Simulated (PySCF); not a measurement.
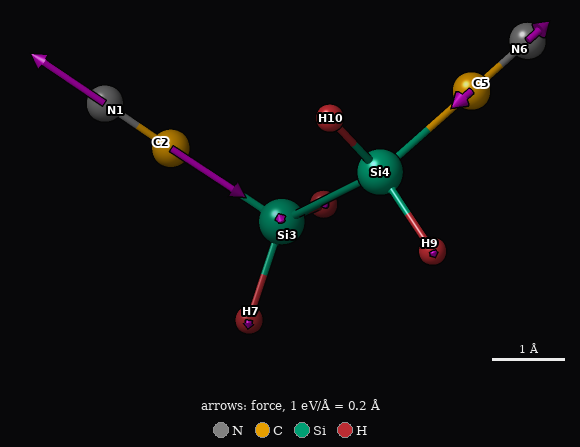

Starting geometry of C$_{2}$H$_{4}$N$_{2}$Si$_{2}$ with the computed forces as purple arrows. The picture is a ball-and-stick view, seen at a tilt.

The start comes from GFN2-xTB. Its atoms were then displaced at random by about 0.01 Å.

Level of theory: PBE0-D3(BJ)/def2-SVP geometry optimisation, gas phase in PySCF 2.14.0, density-fitted response routines. 

Q: What follows when this structure is relaxed?

A: It isn't relaxed: the largest force vector, on N atoms, is 6.40 eV/Å. The final displacements have little in common with the starting forces (cosine between the two patterns −0.01). The largest moves after the best rigid fit, 0.73 Å, are those of N atoms. Largest moves by element: N 0.73 Å, H 0.56 Å, C 0.39 Å, Si 0.16 Å. Among the contacts that change: C–N 1.116 → 1.160 Å, H–Si 1.455 → 1.489 Å, Si–Si 2.373 → 2.348 Å, C–N 1.142 → 1.160 Å. Among the angles between lasting bonds that change: Si–Si–H 114.5° → 111.5°, C–Si–H 104.8° → 107.8°, Si–Si–H 113.9° → 111.5°. Among other motions, groups turn about Si–Si by about 35°. After 15 geometry steps the energy has fallen by 5.35 kcal/mol. Cost: 67 s on 1 thread of Arm Neoverse V2, on a shared host.
